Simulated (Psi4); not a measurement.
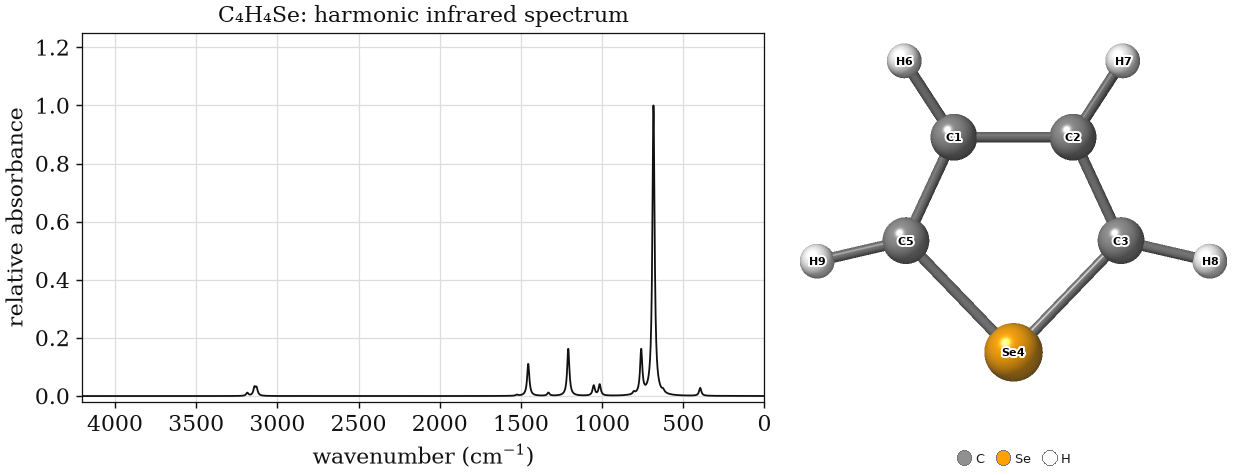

Infrared spectrum of C₄H₄Se, SMILES c1cc[se]c1. Unscaled harmonic wavenumbers and double-harmonic intensities, PBE/def2-SVP in Psi4, at a geometry relaxed at this level, isolated molecule. Lorentzian lines of 16 cm⁻¹ full width. Close modes add up in the curve.

Q: Which is the highest mode?

A: 3185.5 cm⁻¹ (0.9 km/mol), a very weak line.

Q: List the modes.

A:
```tsv
cm⁻¹	km/mol
395.6	3.0
453.9	0.0
543.5	0.0
623.3	1.0
654.3	0.0
683.3	110.3
759.1	16.8
804.3	0.9
847.1	0.0
894.7	0.0
1014.9	4.3
1050.1	1.6
1052.5	2.3
1208.2	18.0
1330.7	1.2
1454.8	12.2
1524.4	0.4
3127.9	2.7
3140.9	3.0
3183.4	0.2
3185.5	0.9
```

Known limits of this run: double-zeta basis.

The Psi4 run behind this (9 atoms in its input) took 16 min of wall time on one thread of Intel Xeon Platinum 8259CL (Skylake/Cascade Lake). The host was shared with other jobs.
